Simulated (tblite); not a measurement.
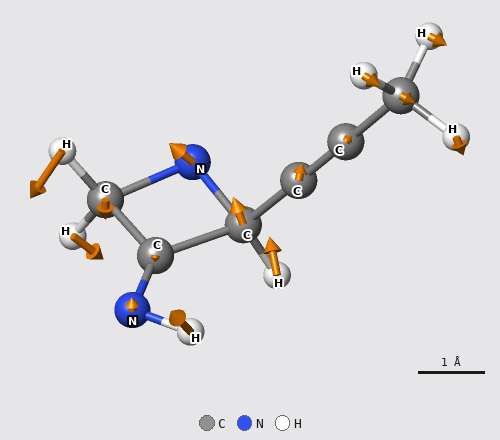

A relaxation of C₆H₇N₂ (multiplicity 2). The starting structure is drawn; orange arrows show the displacements, magnified 2 times. The two geometries are superimposed by the best rigid fit.

Style: ball-and-stick. Shown from a free direction.

The calculation used GFN2-xTB geometry optimisation, gas phase in tblite. 

**What did the optimiser do to the structure, and how much energy did it gain?**

The atom that moves furthest after the best rigid fit is an H atom (0.49 Å). By element the largest moves are H 0.49 Å, N 0.27 Å, C 0.23 Å. Among the contacts that change: C–N 1.501 → 1.445 Å, C–N 1.284 → 1.244 Å, C–C 1.503 → 1.540 Å, C–C 1.221 → 1.201 Å. Among the angles between lasting bonds that change: C–N–H 105.3° → 116.5°, C–C–C 92.9° → 86.9°, C–C–N 112.5° → 118.3°. Over 78 geometry steps the energy falls by 7.56 kcal/mol.

Cost: the GFN2-xTB geometry optimisation behind this (15 atoms in its input) took 0.47 s of wall time on one thread of Intel Xeon at 2.6 GHz, with a peak memory of 0.18 GiB. The host was shared, so the time is rough.
